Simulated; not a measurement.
# Where Si sits on Ca(100)

Si atoms on one face of a Ca(100) slab of five planes, one for every three atoms of the outermost plane. The atoms were relaxed with PBEsol. Deeper planes are drawn paler.

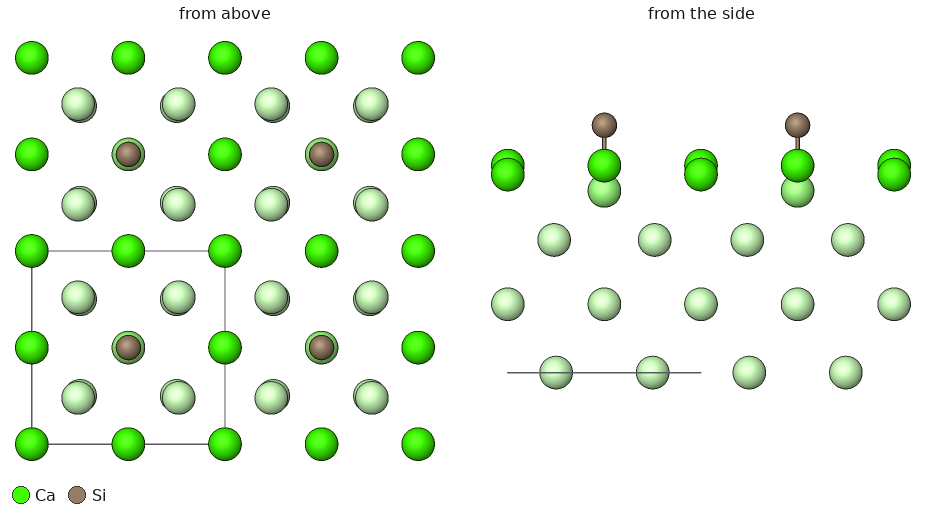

Each Si sits on top of one atom, 1.77 Å above the outermost plane of Ca, with Si–Ca distances of 2.68 Å. Whether another site would be lower in energy isn't told by this run.

Cost of the run (relaxation of atoms and DOS, PBEsol, Ca16Si, 17 atoms, k-mesh 4×4×1, cutoff 420 eV): 4.5 min of wall time on 4 threads of Arm Neoverse V1, shared host.
